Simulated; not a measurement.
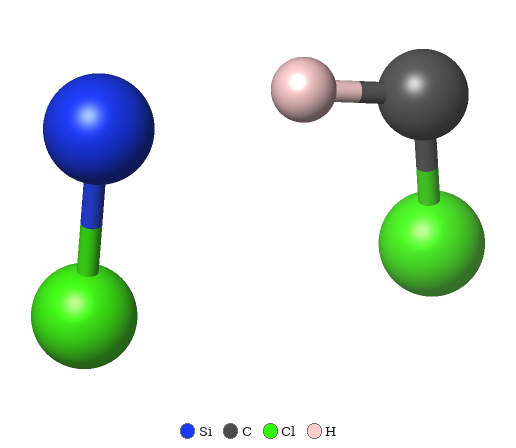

State: charge +1, singlet. Computed geometry: PBE0-D4/def2-TZVP optimisation. No frequency run is at hand to confirm it as a minimum. Properties computed with RKS PBE0-D4/def2-TZVPP.

Computed properties:

The species is CHCl2Si(+).
- HOMO energy (Kohn–Sham orbital): −12.37 eV
- LUMO energy (Kohn–Sham orbital): −8.94 eV
- HOMO–LUMO gap: 3.44 eV

Cost: the PBE0-D4/def2-TZVPP run behind this (5 atoms in its input) needed 3 s of wall time on 2 threads of Arm Neoverse V2. The host was shared, so the time is rough. The program was a development build.
